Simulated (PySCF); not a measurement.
**Atomic calculation for Ni²⁺**

- system: Ni²⁺, configuration 1s2 2s2 2p6 3s2 3p6 3d7 4s1, multiplicity 5.
- method: unrestricted M06, STO-3G, non-relativistic, point nucleus (PySCF)

**Summary**

| quantity | value |
| --- | --- |
| outcome | converged |
| total energy | −1490.3336 hartree |
| kinetic energy | 1484.2391 hartree |
| ⟨S²⟩ | 6.000 |
| ⟨L²⟩ | 12.00 |
| SCF iterations | 3 |
| hardware | 1 CPU thread, shared host |

**Notes**

This is not the ground configuration of the species.

**The input**
```python
from pyscf import gto, scf, dft, mp, cc
import basis_set_exchange as bse
mol = gto.M(atom="Ni 0 0 0", charge=2, spin=4, symmetry="D2h",
            basis=gto.basis.parse(bse.get_basis("STO-3G", elements=["Ni"], fmt="nwchem")))
mf = dft.UKS(mol, xc="M06")
mf.irrep_nelec = {'Ag': (6, 4), 'B1g': (1, 1), 'B2g': (1, 0), 'B3g': (1, 0), 'B1u': (2, 2), 'B2u': (2, 2), 'B3u': (2, 2)}
mf.kernel()
```

The script is an equivalent of what the driver set up; the driver started from orbitals of its own, so the log can be shorter than this script's would be, and it computed the properties (radii, ⟨L²⟩, response) afterwards. It held the occupations shell by shell, which the script's counts by irreducible representation don't always enforce.

**Output (extracts)**
```
damping factor = 0
level_shift factor = 0
DIIS = <class 'pyscf.scf.diis.CDIIS'>
diis_start_cycle = 1
diis_space = 10
diis_damp = 0
SCF conv_tol = 1e-09
SCF conv_tol_grad = None
number electrons alpha = 15  beta = 11
XC functionals = M06
    Y. Zhao and D. G. Truhlar.,  Theor. Chem. Acc. 120, 215 (2008)
    Y. Zhao and D. G. Truhlar.,  Theor. Chem. Acc. 120, 215 (2008)
cycle= 1 E= -1490.33358637009  delta_E= -0.000457  |g|= 0.00122  |ddm|= 0.0199
cycle= 2 E= -1490.33358686605  delta_E= -4.96e-07  |g|= 4.46e-05  |ddm|= 0.000683
cycle= 3 E= -1490.33358686674  delta_E= -6.95e-10  |g|= 1.67e-06  |ddm|= 2.89e-05
converged SCF energy = -1490.33358686674  <S^2> = 6.0000659  2S+1 = 5.0000263
```

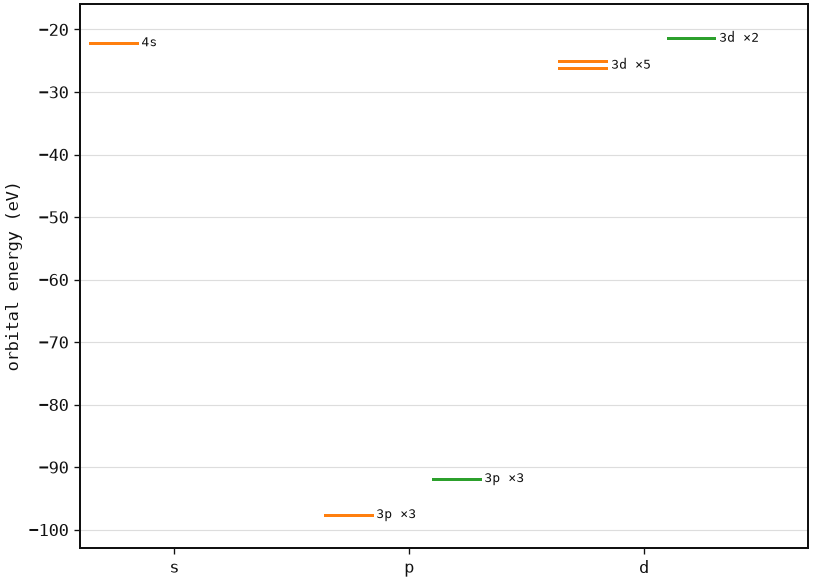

Figure 1. Orbital energies of the mean field, from the top down to −97.6 eV, by angular momentum, α spin at the left of each column and β at the right; ×n counts the orbitals under one label. The highest filled orbital is 3d β at −21.3 eV, the lowest empty one s β at −16.2 eV.
